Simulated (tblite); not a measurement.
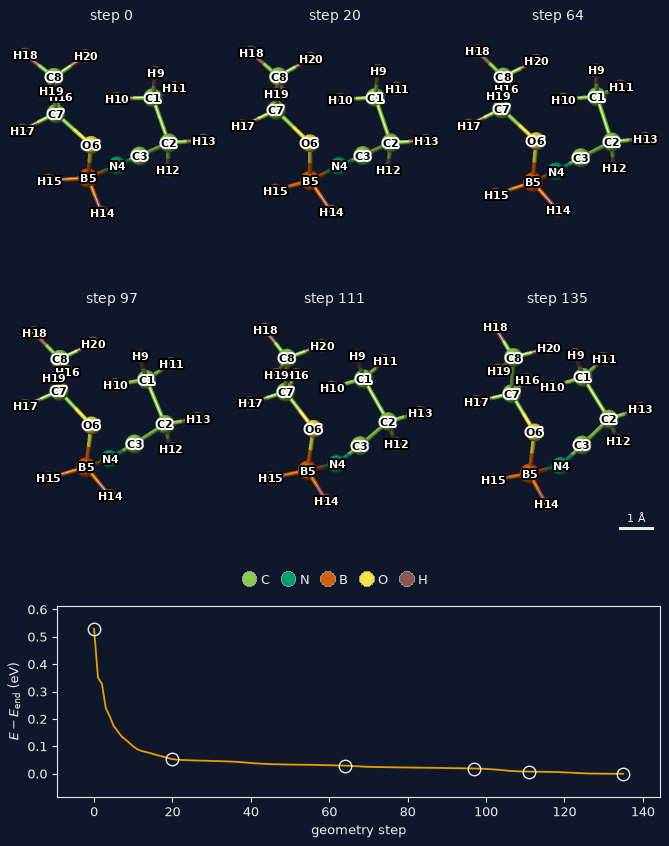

Frames of a relaxation of C₅H₁₂BNO, marked on the history of the run. A ball-and-stick model, seen from a free direction.

Theory: tblite, GFN2-xTB geometry optimisation, gas phase. 

What happens along the run?

Answer. Over 135 geometry steps the energy falls by 0.529 eV. The atom that moves furthest after the best rigid fit is H18 (0.99 Å). Largest moves by element: H 0.99 Å, C 0.66 Å, N 0.52 Å, B 0.40 Å, O 0.27 Å. Among the contacts that change: N4–B5 1.496 → 1.578 Å, C2–C3 1.494 → 1.435 Å, C1–H11 1.132 → 1.087 Å, C1–H10 1.119 → 1.087 Å. Bond angles that change, for instance: C3–N4–B5 179.9° → 154.2°, B5–O6–C7 108.7° → 119.1°, O6–B5–H15 107.6° → 116.6°. From step 0 to 20: H15 moves most (0.34 Å), energy −0.476 eV. From step 20 to 64: H15 moves most (0.29 Å), energy −0.024 eV. From step 64 to 97: H9 moves most (0.37 Å), energy −0.011 eV. From step 97 to 111: H18 moves most (0.35 Å), energy −0.011 eV. From step 111 to 135: H18 moves most (0.34 Å), energy −0.008 eV.

Time and hardware: the GFN2-xTB geometry optimisation behind this (20 atoms in its input) took 0.66 s of wall time on one thread of Arm Neoverse V2, with a peak memory of 0.18 GiB. The host was shared, so the time is rough.
